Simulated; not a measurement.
**Surface bands of Cr(111), 13 layers**

Which states of Cr(111), 13 layers live at the surface?

Main program and level: unnamed code; plane-wave DFT, LDA, built-in PAW.

**1. The starting structure**

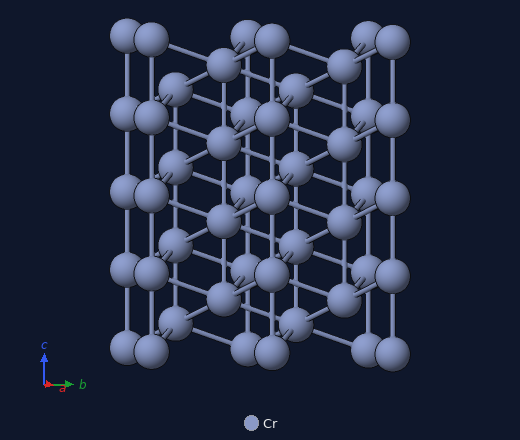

Start, viewed from the side, with the c axis up; chromium light blue. 1×2×1 cells are drawn. Some periodic images of atoms are drawn too.

The cell holds 13 atoms: 13 Cr. Its edges and angles: a = 4.073 Å, b = 4.073 Å, c = 27.977 Å, α = 90.0°, β = 90.0°, γ = 60.0°. Vacuum lies along c.

**2. Relaxing the slab**

The structure is relaxed first, because levels and dipoles at a surface follow the positions of the outer atoms.

The input, input.yaml:

```yaml
crystal:
  lattice:
    - [4.0729350596, 0.0, 0.0]
    - [2.0364675298, 3.5272652296, 0.0]
    - [0.0, 0.0, 27.9766126516]
  atoms:
    - { symbol: Cr, position: [0.0, 0.0, 0.3216972731] }
    - { symbol: Cr, position: [0.3333333333, 0.3333333333, 0.3514143942] }
    - { symbol: Cr, position: [0.6666666667, 0.6666666667, 0.3811315154] }
    - { symbol: Cr, position: [0.0, 0.0, 0.4108486365] }
    - { symbol: Cr, position: [0.3333333333, 0.3333333333, 0.4405657577] }
    - { symbol: Cr, position: [0.6666666667, 0.6666666667, 0.4702828788] }
    - { symbol: Cr, position: [0.0, 0.0, 0.5] }
    - { symbol: Cr, position: [0.3333333333, 0.3333333333, 0.5297171212] }
    - { symbol: Cr, position: [0.6666666667, 0.6666666667, 0.5594342423] }
    - { symbol: Cr, position: [0.0, 0.0, 0.5891513635] }
    - { symbol: Cr, position: [0.3333333333, 0.3333333333, 0.6188684846] }
    - { symbol: Cr, position: [0.6666666667, 0.6666666667, 0.6485856058] }
    - { symbol: Cr, position: [0.0, 0.0, 0.6783027269] }
kpoints:
  mp_grid: { grid: [12, 12, 1] }
hamiltonian:
  xc: lda
scf:
  occupations: { method: fermi_dirac, width: 0.1 }
  convergence: { dr2_threshold: 1.0e-08 }
efield:
  axis: 3
  dipole_correction: true
  ramp_position: 0.97
  ramp_width: 0.06
relax:
  f_tol: 0.01
  max_steps: 60
  constraints: [{ sites: [3, 4, 5, 6, 7, 8, 9] }]
output:
  write_potential: true
  write_density: true
  volumetric_format: npy
```

On the command line:

```bash
$ dft run input.yaml --threads 4 --pin off --max-ram 6144MiB --backend cpu --events-out ev --progress --plain --runs-dir out
```

Numbers of over 12 decimals in the logs are rounded to 6 here.

Output:

```text
Engine: dft, x86_64-unknown-linux-gnu
Pseudopotentials: kind: paw
Pseudopotential: Cr, paw, valence charge 14, recommended cutoff 420 eV (normal), Cr.paw
Functional definition: SPW92
  exchange = slater_x
  correlation = pw_c
Crystal: 13 atoms, lattice volume = 401.921 Å³
Basis set: ecut = 420 eV, 7821 PW (Γ)
Bands: 110, of which v1, the nominal top of the filled ones, is band 91 counted from 1 (90 counted from 0)
Symmetry: 6 space group operations
k-points: 19 of 144 (time reversal used)
Non-local potential: Cr, projectors of the file, l = 0: 3, l = 1: 2, l = 2: 3, l = 3: 1
PAW form: soft (Blöchl's): semilocal exchange-correlation on the pseudo side does not see the compensation charge
PAW frozen core: Cr, regenerated for the run's functional, and the local potential with it (the file was generated under x = pbe(κ = 0.804, μ = 0.219515), c = pbe(β = 0.066725))
PAW one-centre angular grid: Cr, 590 points (default); XC on 64 Gauss nodes
Initial density: superposition of atomic densities (neutral atoms: chi_scale 0, normalization atom), corrected by the library's trained network
Initial wavefunctions: pseudopotential atomic-orbital guess
Functional: x = slater, c = lda
SCF iter   1: F=—  HF=-43190.904092 eV  |F-HF|=—  |Δ(HF+E_count)|=         —  Δρ=1.36e-2  dr2=3.19e0  ethr=1.77e-3  p=0.000 e·Å  D=4.04e-13 V/Å  ΔV_dip=-0.00 eV  dr2_dipole=5.90e-8  V_vac-E_F(+/−)=3.79/3.79 eV  ⟨swp⟩=8.9  Hψ=8852  notcnv=0
efield: sawtooth ramp at fractional position 0.9700 (set: `efield.ramp_position`, or a place that a band, a saddle search or an elastic batch's reference lends), width 0.0600; the density the first Hamiltonian is built on has a dipole p = 0.000 e·Å; the dipole correction subtracts the counter field D = 4.04e-13 V/Å, which shifts the + side's vacuum level by -0.00 eV against the − side's; the planar-averaged density in the ramp window peaks in size at 1.5e-5 e/Å³
preconditioner: auto → LDOS  [metal: Δε(μ)=0.019 eV  Ē_g=2.963 eV  σ=0.100 eV  W_gap=0.05  n_scr=110 (ndim 8)  ℏωp=16.4 eV  f_vac=0.546  D(μ)=13.71/eV (n_scr^D=112)  β→1.0]
SCF iter   2: F=—  HF=-43190.919323 eV  |F-HF|=—  |Δ(HF+E_count)|=   1.52e-2  Δρ=1.52e-2  dr2=1.33e0  ethr=1.75e-3  p=-0.000 e·Å  D=-7.46e-6 V/Å  ΔV_dip=0.00 eV  dr2_dipole=8.50e-8  V_vac-E_F(+/−)=4.00/4.00 eV  ⟨swp⟩=2.2  Hψ=2733  notcnv=0
SCF iter   3: F=—  HF=-43190.846598 eV  |F-HF|=—  |Δ(HF+E_count)|=   7.27e-2  Δρ=3.62e-3  dr2=7.13e-2  ethr=7.30e-4  p=-0.000 e·Å  D=-3.02e-6 V/Å  ΔV_dip=0.00 eV  dr2_dipole=2.45e-8  V_vac-E_F(+/−)=4.00/4.00 eV  ⟨swp⟩=3.3  Hψ=3046  notcnv=0
SCF iter   4: F=—  HF=-43190.843927 eV  |F-HF|=—  |Δ(HF+E_count)|=   2.67e-3  Δρ=1.54e-3  dr2=1.26e-2  ethr=3.91e-5  p=-0.000 e·Å  D=-1.33e-6 V/Å  ΔV_dip=0.00 eV  dr2_dipole=4.22e-9  V_vac-E_F(+/−)=4.03/4.03 eV  ⟨swp⟩=2.5  Hψ=3066  notcnv=0
SCF iter   5: F=—  HF=-43190.843372 eV  |F-HF|=—  |Δ(HF+E_count)|=   5.56e-4  Δρ=4.12e-4  dr2=1.35e-3  ethr=6.92e-6  p=-0.000 e·Å  D=-1.05e-6 V/Å  ΔV_dip=0.00 eV  dr2_dipole=2.47e-9  V_vac-E_F(+/−)=4.05/4.05 eV  ⟨swp⟩=2.0  Hψ=2834  notcnv=0
SCF iter   6: F=—  HF=-43190.843369 eV  |F-HF|=—  |Δ(HF+E_count)|=   2.47e-6  Δρ=3.38e-4  dr2=6.66e-4  ethr=7.43e-7  p=-0.000 e·Å  D=-7.91e-7 V/Å  ΔV_dip=0.00 eV  dr2_dipole=4.44e-10  V_vac-E_F(+/−)=4.08/4.08 eV  ⟨swp⟩=2.1  Hψ=2918  notcnv=0
SCF iter   7: F=—  HF=-43190.843344 eV  |F-HF|=—  |Δ(HF+E_count)|=   2.52e-5  Δρ=8.52e-5  dr2=8.37e-5  ethr=3.66e-7  p=-0.000 e·Å  D=-5.68e-7 V/Å  ΔV_dip=0.00 eV  dr2_dipole=2.11e-11  V_vac-E_F(+/−)=4.09/4.09 eV  ⟨swp⟩=2.0  Hψ=2445  notcnv=0
SCF iter   8: F=—  HF=-43190.843309 eV  |F-HF|=—  |Δ(HF+E_count)|=   3.51e-5  Δρ=4.22e-5  dr2=1.38e-5  ethr=4.60e-8  p=-0.000 e·Å  D=-2.63e-7 V/Å  ΔV_dip=0.00 eV  dr2_dipole=3.11e-11  V_vac-E_F(+/−)=4.11/4.11 eV  ⟨swp⟩=2.3  Hψ=2945  notcnv=0
SCF iter   9: F=—  HF=-43190.843695 eV  |F-HF|=—  |Δ(HF+E_count)|=   3.86e-4  Δρ=1.61e-5  dr2=1.60e-6  ethr=7.61e-9  p=-0.000 e·Å  D=-1.03e-7 V/Å  ΔV_dip=0.00 eV  dr2_dipole=8.24e-12  V_vac-E_F(+/−)=4.12/4.12 eV  ⟨swp⟩=2.4  Hψ=3044  notcnv=0
SCF iter  10: F=—  HF=-43190.843696 eV  |F-HF|=—  |Δ(HF+E_count)|=   8.47e-7  Δρ=8.08e-6  dr2=4.06e-7  ethr=8.77e-10  p=-0.000 e·Å  D=-3.84e-8 V/Å  ΔV_dip=0.00 eV  dr2_dipole=3.21e-12  V_vac-E_F(+/−)=4.12/4.12 eV  ⟨swp⟩=2.9  Hψ=3489  notcnv=0
SCF iter  11: F=—  HF=-43190.843696 eV  |F-HF|=—  |Δ(HF+E_count)|=   1.30e-7  Δρ=3.67e-6  dr2=8.65e-8  ethr=2.23e-10  p=-0.000 e·Å  D=-2.28e-8 V/Å  ΔV_dip=0.00 eV  dr2_dipole=4.49e-15  V_vac-E_F(+/−)=4.12/4.12 eV  ⟨swp⟩=2.4  Hψ=2916  notcnv=0
SCF iter  12: F=—  HF=-43190.843696 eV  |F-HF|=—  |Δ(HF+E_count)|=   6.19e-8  Δρ=1.27e-6  dr2=1.25e-8  ethr=4.76e-11  p=-0.000 e·Å  D=-5.63e-9 V/Å  ΔV_dip=0.00 eV  dr2_dipole=1.54e-13  V_vac-E_F(+/−)=4.12/4.12 eV  ⟨swp⟩=2.8  Hψ=3215  notcnv=0
SCF iter  13: F=-43190.843696 eV  HF=-43190.843696 eV  |F-HF|=1.09e-9  |Δ(HF+E_count)|=   4.63e-9  Δρ=3.77e-7  dr2=1.26e-9  ethr=5.49e-12  p=-0.000 e·Å  D=-7.32e-9 V/Å  ΔV_dip=0.00 eV  dr2_dipole=1.67e-13  V_vac-E_F(+/−)=4.12/4.12 eV  ⟨swp⟩=9.6  Hψ=12962  notcnv=0
SCF 1 converged in 13 iterations: F = -43190.843696 eV  dr2 = 1.26e-9
  greatest PAW one-centre occupation: 1.000 electrons in one spin orbital (limit 2), on the Cr atom at site 4 (counted from 0), in its partial waves of l = 0
relax step   1: F+E_penalty+E_count = -43190.84369645 eV  Δ(F+E_penalty+E_count) = +0.000e0 eV  max|allowed force component| = 2.636e0 eV/Å  Δτ_max = 0.0000 Å  (13 SCF iters, accepted)
Initial density: handed on by an earlier stage of this run
Initial wavefunctions: those handed on with the density
SCF iter   1: F=—  HF=-43192.304245 eV  |F-HF|=—  |Δ(HF+E_count)|=         —  Δρ=3.60e-2  dr2=1.16e1  ethr=3.10e-3  p=-0.000 e·Å  D=-7.32e-9 V/Å  ΔV_dip=0.00 eV  dr2_dipole=3.06e-10  V_vac-E_F(+/−)=4.12/4.12 eV  ⟨swp⟩=4.1  Hψ=5000  notcnv=0
efield: sawtooth ramp at fractional position 0.9700 (set: `efield.ramp_position`, or a place that a band, a saddle search or an elastic batch's reference lends), width 0.0600; the density the first Hamiltonian is built on has a dipole p = -0.000 e·Å; the dipole correction subtracts the counter field D = -7.32e-9 V/Å, which shifts the + side's vacuum level by +0.00 eV against the − side's; the planar-averaged density in the ramp window peaks in size at 1.8e-6 e/Å³
preconditioner: auto → LDOS  [metal: Δε(μ)=0.012 eV  Ē_g=3.090 eV  σ=0.100 eV  W_gap=0.03  n_scr=110 (ndim 8)  ℏωp=16.4 eV  f_vac=0.559  D(μ)=14.02/eV (n_scr^D=112)  β→1.0]
[...]
SCF 3 converged in 13 iterations: F = -43192.532181 eV  dr2 = 4.42e-9
relax step   3: F+E_penalty+E_count = -43192.53218090 eV  Δ(F+E_penalty+E_count) = -6.495e-1 eV  max|allowed force component| = 5.007e-1 eV/Å  Δτ_max = 0.1949 Å  (13 SCF iters, accepted)
[...]
relax step   4: F+E_penalty+E_count = -43192.56754675 eV  Δ(F+E_penalty+E_count) = -3.537e-2 eV  max|allowed force component| = 2.295e-1 eV/Å  Δτ_max = 0.0676 Å  (13 SCF iters, accepted)
[...]
relax step   5: F+E_penalty+E_count = -43192.57111257 eV  Δ(F+E_penalty+E_count) = -3.566e-3 eV  max|allowed force component| = 2.385e-2 eV/Å  Δτ_max = 0.0180 Å  (11 SCF iters, accepted)
SCF iter   1: F=—  HF=-43192.570870 eV  |F-HF|=—  |Δ(HF+E_count)|=         —  Δρ=3.02e-4  dr2=7.26e-4  ethr=3.31e-6  p=0.000 e·Å  D=2.40e-9 V/Å  ΔV_dip=-0.00 eV  dr2_dipole=7.33e-13  V_vac-E_F(+/−)=4.33/4.33 eV  ⟨swp⟩=2.0  Hψ=3202  notcnv=0
efield: sawtooth ramp at fractional position 0.9700 (set: `efield.ramp_position`, or a place that a band, a saddle search or an elastic batch's reference lends), width 0.0600; the density the first Hamiltonian is built on has a dipole p = 0.000 e·Å; the dipole correction subtracts the counter field D = 2.40e-9 V/Å, which shifts the + side's vacuum level by -0.00 eV against the − side's; the planar-averaged density in the ramp window peaks in size at 6.0e-6 e/Å³
preconditioner: auto → LDOS  [metal: Δε(μ)=0.019 eV  Ē_g=3.270 eV  σ=0.100 eV  W_gap=0.05  n_scr=110 (ndim 8)  ℏωp=16.4 eV  f_vac=0.573  D(μ)=12.71/eV (n_scr^D=110)  β→1.0]
SCF iter   2: F=—  HF=-43192.570851 eV  |F-HF|=—  |Δ(HF+E_count)|=   1.90e-5  Δρ=3.36e-4  dr2=5.58e-4  ethr=3.99e-7  p=-0.000 e·Å  D=-1.14e-8 V/Å  ΔV_dip=0.00 eV  dr2_dipole=2.21e-12  V_vac-E_F(+/−)=4.33/4.33 eV  ⟨swp⟩=2.4  Hψ=3390  notcnv=0
SCF iter   3: F=—  HF=-43192.570810 eV  |F-HF|=—  |Δ(HF+E_count)|=   4.10e-5  Δρ=1.47e-4  dr2=1.03e-4  ethr=3.07e-7  p=-0.000 e·Å  D=-9.05e-9 V/Å  ΔV_dip=0.00 eV  dr2_dipole=2.49e-13  V_vac-E_F(+/−)=4.33/4.33 eV  ⟨swp⟩=2.0  Hψ=2770  notcnv=0
SCF iter   4: F=—  HF=-43192.570832 eV  |F-HF|=—  |Δ(HF+E_count)|=   2.23e-5  Δρ=2.13e-5  dr2=2.00e-6  ethr=5.65e-8  p=-0.000 e·Å  D=-6.74e-9 V/Å  ΔV_dip=0.00 eV  dr2_dipole=2.38e-13  V_vac-E_F(+/−)=4.33/4.33 eV  ⟨swp⟩=2.0  Hψ=2809  notcnv=0
SCF iter   5: F=—  HF=-43192.571192 eV  |F-HF|=—  |Δ(HF+E_count)|=   3.60e-4  Δρ=1.24e-5  dr2=9.18e-7  ethr=1.10e-9  p=-0.000 e·Å  D=-4.09e-9 V/Å  ΔV_dip=0.00 eV  dr2_dipole=1.25e-14  V_vac-E_F(+/−)=4.33/4.33 eV  ⟨swp⟩=3.0  Hψ=3172  notcnv=0
SCF iter   6: F=—  HF=-43192.571192 eV  |F-HF|=—  |Δ(HF+E_count)|=   2.91e-8  Δρ=3.03e-6  dr2=5.05e-8  ethr=5.04e-10  p=-0.000 e·Å  D=-2.63e-9 V/Å  ΔV_dip=0.00 eV  dr2_dipole=2.26e-14  V_vac-E_F(+/−)=4.33/4.33 eV  ⟨swp⟩=2.0  Hψ=2774  notcnv=0
SCF iter   7: F=—  HF=-43192.571192 eV  |F-HF|=—  |Δ(HF+E_count)|=   1.68e-8  Δρ=2.19e-6  dr2=2.22e-8  ethr=5.49e-12  p=0.000 e·Å  D=6.58e-10 V/Å  ΔV_dip=-0.00 eV  dr2_dipole=2.53e-14  V_vac-E_F(+/−)=4.33/4.33 eV  ⟨swp⟩=11.2  Hψ=14463  notcnv=0
SCF iter   8: F=-43192.571192 eV  HF=-43192.571192 eV  |F-HF|=7.28e-12  |Δ(HF+E_count)|=   4.92e-9  Δρ=5.38e-7  dr2=1.42e-9  ethr=5.49e-12  p=0.000 e·Å  D=2.81e-9 V/Å  ΔV_dip=-0.00 eV  dr2_dipole=3.52e-14  V_vac-E_F(+/−)=4.33/4.33 eV  ⟨swp⟩=9.8  Hψ=12337  notcnv=0
SCF 6 converged in 8 iterations: F = -43192.571192 eV  dr2 = 1.42e-9
relax step   6: F+E_penalty+E_count = -43192.57119201 eV  Δ(F+E_penalty+E_count) = -7.944e-5 eV  max|allowed force component| = 3.275e-3 eV/Å  Δτ_max = 0.0018 Å  (8 SCF iters, accepted)
NSCF: frozen V_eff on 19 k-points
the band table was solved once a step of the walk had ended and its energy, with any forces and stress, was formed, with the checks that follow a solve (8930 applications of the Hamiltonian). They found nothing against the state; the energy, forces and stress were not computed again (output.eigenvalues in the input reference)
WARN: The output density's exchange-correlation potential varies sharply where the density is thin. Do not read a vacuum level from v_tot or v_xc, or from such a field of the output density. On a cell that repeats whose density bears no net charge and no dipole along the vacuum's axis use v_es (v_loc + v_h of the components); under efield.dipole_correction with no amplitude use v_es + v_field, which holds any externa [...]
SCF converged after 8 iterations
Free energy (F): -43192.571192 eV
Harris-Foulkes:  -43192.571192 eV  (|F-HF|=7.28e-12)
Internal energy: -43192.150116 eV  (E = F + TS)
E sigma→0 (E₀):  -43192.360654 eV
Entropy (-TS):   -0.421076 eV (-32.390 meV/atom)
Fermi energy:    4.477678 eV
Dipole field:    D = -0.000000 V/Å  (p = -0.000000 e·Å, saw-weighted, corrected)
Work function:   Φ+ = 4.3313 eV   Φ− = 4.3313 eV
Levels:          The Fermi level and band energies are counted from a zero that moves with the ramp; work functions are not
--- Per-component energies (eV) ---
  E_band       = -4540.696970
  E_kinetic    = 4472.405940
  E_local      = -406550.818545  (includes V_loc(G=0)·N_el)
  E_nonlocal   = 1095.738338
  E_hartree    = 200947.037149
  E_xc         = -1802.968616
  E_vxc        = -2312.646144  (∫ρ·V_xc dr)
  E_paw        = -14841.305496  (= ΣΔE_a)
  E_vpaw       = -3139.461604  (= ΣTr[D̂ρ^β])
  E_aug_tail   = 0.004491  (compensation charges beyond the density's cutoff)
  E_efield     = 0.000000  (sawtooth field / dipole correction)
  E_vefield    = -0.000000  (∫n·V_field dr)
  E_ewald      = 173483.010002
  E_core_change = 4.746622  (= ΣΔE_core)
  E_smearing   = -0.421076  (= −TS)
  E_closure    = -0.000000  (closes the sum)
  Σ components = -43192.571192   (vs F -43192.571192, Δ=0.00e0)
--- Forces (eV/Å), atoms counted from 1 ---
  atom   1  Cr     0.00000000    -0.00000000     0.00011391
  atom   2  Cr     0.00000000     0.00000000     0.00136823
  atom   3  Cr     0.00000000     0.00000000     0.00327531
  atom   4  Cr    -0.00000000     0.00000000     0.90004477
  atom   5  Cr     0.00000000    -0.00000000     0.30179818
  atom   6  Cr    -0.00000000    -0.00000000     0.02692421
  atom   7  Cr    -0.00000000     0.00000000     0.00000004
  atom   8  Cr    -0.00000000     0.00000000    -0.02692437
  atom   9  Cr     0.00000000     0.00000000    -0.30179823
  atom  10  Cr     0.00000000    -0.00000000    -0.90004470
  atom  11  Cr     0.00000000    -0.00000000    -0.00327526
  atom  12  Cr     0.00000000    -0.00000000    -0.00136778
  atom  13  Cr     0.00000000     0.00000000    -0.00011400
  max |Σ_I F_I| component: 3.32e-7 eV/Å
--- Band table (eV; the first three rows and the last of 19) ---
  k-point 0: bands = [... 87 lower, 3.6954, 3.7331, 3.7331, 3.9817, 4.6530, 5.1889, 5.1889, 5.2051, ... 15 higher]
  k-point 1: bands = [... 87 lower, 3.7234, 3.7710, 3.8258, 3.9993, 4.6643, 5.1231, 5.1284, 5.1581, ... 15 higher]
  k-point 2: bands = [... 87 lower, 3.7253, 3.9827, 4.0251, 4.0861, 4.7148, 4.9387, 4.9832, 5.0903, ... 15 higher]
  k-point 18: bands = [... 87 lower, 3.6965, 3.8281, 4.1088, 4.1088, 4.4958, 4.4958, 4.8110, 4.9156, ... 15 higher]
--- Relaxed structure (6 steps of the walk, 6 accepted, 0 SCFs on fresh bases) ---
  F+E_penalty+E_count = -43192.57119201 eV   max|allowed force component| = 3.275e-3 eV/Å
  atoms:
    - { symbol: Cr, position: [0, 0, 0.337459] }
    - { symbol: Cr, position: [0.333333, 0.333333, 0.361212] }
    - { symbol: Cr, position: [0.666667, 0.666667, 0.382782] }
    - { symbol: Cr, position: [0.0, 0.0, 0.410849] }
    - { symbol: Cr, position: [0.333333, 0.333333, 0.440566] }
    - { symbol: Cr, position: [0.666667, 0.666667, 0.470283] }
    - { symbol: Cr, position: [0.0, 0.0, 0.500000] }
    - { symbol: Cr, position: [0.333333, 0.333333, 0.529717] }
    - { symbol: Cr, position: [0.666667, 0.666667, 0.559434] }
    - { symbol: Cr, position: [0.0, 0.0, 0.589151] }
    - { symbol: Cr, position: [0.333333, 0.333333, 0.617218] }
    - { symbol: Cr, position: [0.666667, 0.666667, 0.638788] }
    - { symbol: Cr, position: [0, 0, 0.662541] }
```

Wall time 97 s (4 threads of Intel Xeon Platinum 8559C (Emerald Rapids), shared host); peak memory 1.4 GiB.

This run has no spin polarisation, although Cr can carry a moment.

Step by step:

```tsv
step	energy less that of the first step (eV)	largest force component (eV/Å)
1	0.0000	2.6359
2	-1.0390	1.7652
3	-1.6885	0.5007
4	-1.7239	0.2295
5	-1.7274	0.0238
6	-1.7275	0.0033
```

Forces are held to the 6 operations that the run works with; a distortion that breaks them can't arise in this run.

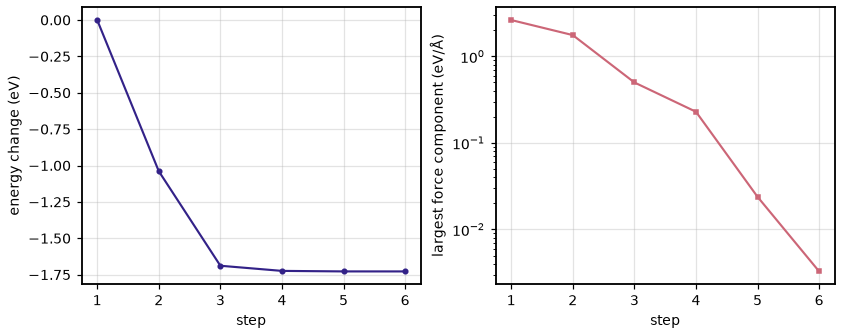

Energy and largest force along the relaxation.

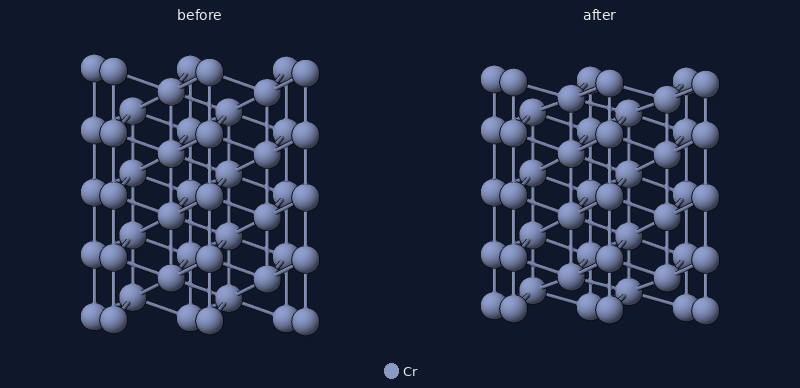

The structure before and after the relaxation, drawn at the same scale.

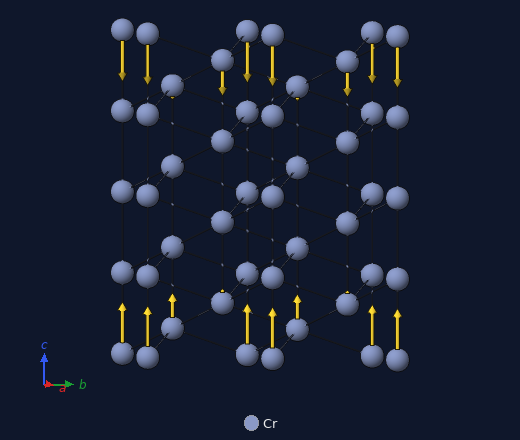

Displacements in the relaxation, exaggerated; the longest in the cell stands for 0.44 Å. 1×2×1 cells are drawn. Some periodic images of atoms are drawn too.

The atoms that moved most (Å):

```tsv
atom	dx	dy	dz	length
Cr13	0.000	0.000	-0.441	0.441
Cr1	0.000	0.000	0.441	0.441
Cr12	0.000	0.000	-0.274	0.274
Cr2	0.000	0.000	0.274	0.274
Cr11	0.000	0.000	-0.046	0.046
Cr3	0.000	0.000	0.046	0.046
```

The relaxed structure:

```cif
data_structure
_symmetry_space_group_name_H-M 'P 1'
_symmetry_Int_Tables_number 1
_cell_length_a 4.0729
_cell_length_b 4.0729
_cell_length_c 27.9766
_cell_angle_alpha 90.000
_cell_angle_beta 90.000
_cell_angle_gamma 60.000
_cell_volume 401.92
loop_
_atom_site_label
_atom_site_type_symbol
_atom_site_fract_x
_atom_site_fract_y
_atom_site_fract_z
_atom_site_occupancy
Cr1 Cr 0.00000 0.00000 0.33746 1
Cr2 Cr 0.33333 0.33333 0.36121 1
Cr3 Cr 0.66667 0.66667 0.38278 1
Cr4 Cr 0.00000 0.00000 0.41085 1
Cr5 Cr 0.33333 0.33333 0.44057 1
Cr6 Cr 0.66667 0.66667 0.47028 1
Cr7 Cr 0.00000 0.00000 0.50000 1
Cr8 Cr 0.33333 0.33333 0.52972 1
Cr9 Cr 0.66667 0.66667 0.55943 1
Cr10 Cr 0.00000 0.00000 0.58915 1
Cr11 Cr 0.33333 0.33333 0.61722 1
Cr12 Cr 0.66667 0.66667 0.63879 1
Cr13 Cr 0.00000 0.00000 0.66254 1
```

Numbers from this step:

| Property | Result |
| --- | --- |
| energy at zero smearing | -43192.3607 eV |
| work function, upper face | 4.331 eV |

The relaxation took 6 steps and lowered the energy by 1.7 eV; the largest force on the free atoms ends at 0.0033 eV/Å.

The work function of the upper face is 4.33 eV.

(Part 1 of 2 ends here.)

[Logs are printed without paths, hosts, clocks, repeated set-up lines and the standing remarks that a program may print on its own settings, such as how far it seeks lower states.]

[Hosts, paths, dates, database ids (printed as entryN), source tags and the programs' standing remarks are cut or masked in the printed files.]

[Maps of the electrostatic potential energy from the program leave out the sawtooth potential of an applied field or a dipole correction, so their vacuum need not be flat; planar profiles and work functions include it.]
